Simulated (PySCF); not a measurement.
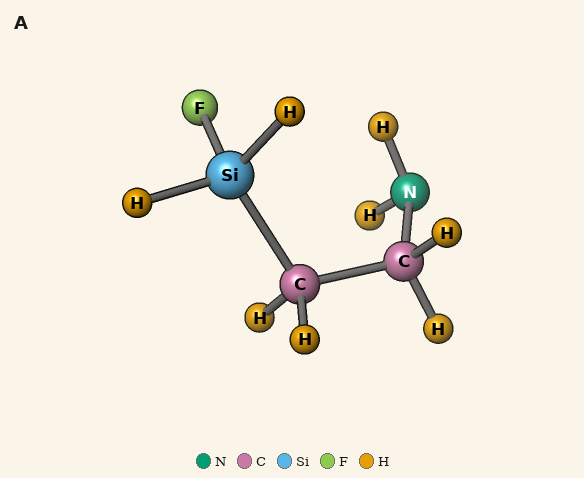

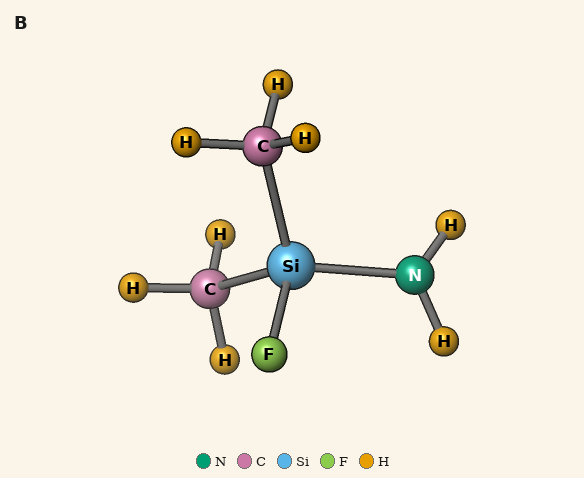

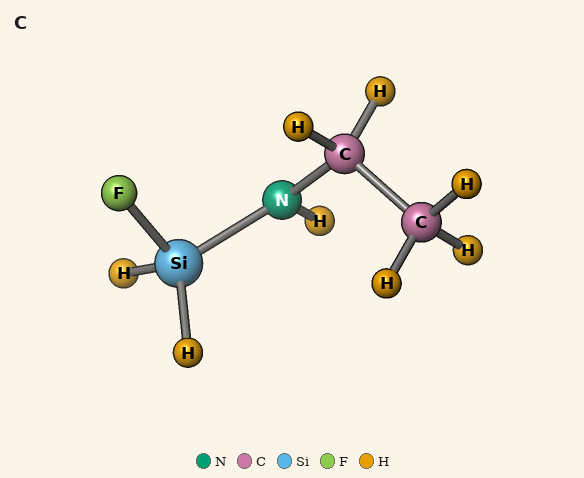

3 stationary structures of one formula. Geometries: GFN2-xTB. Electronic energies: PBE0/def2-SVPD (PySCF 2.14.0), without zero-point energy. No frequency run is at hand to confirm each as a minimum. Each is one conformer, not always the lowest.

How are they related?

They are constitutional isomers of C2H8FNSi: A `NCC[SiH2]F`, B `C[Si](C)(N)F`, C `CCN[SiH2]F`.

Which structure is the most stable?

B is lowest; C lies 124.5 kJ/mol above it, A lies 178.3 kJ/mol above it.

The geometry is semi-empirical. Around Si such bond lengths and angles can be off by a tenth of an ångström or more and by several degrees, and values that hang on the shape move with them.

Cost: 3 timed runs behind this (TDDFT PBE0/def2-SVPD; inputs of 13 atoms) took 18 s of wall time each, on one thread of Arm Neoverse V2. The hosts were shared, so the times are rough.
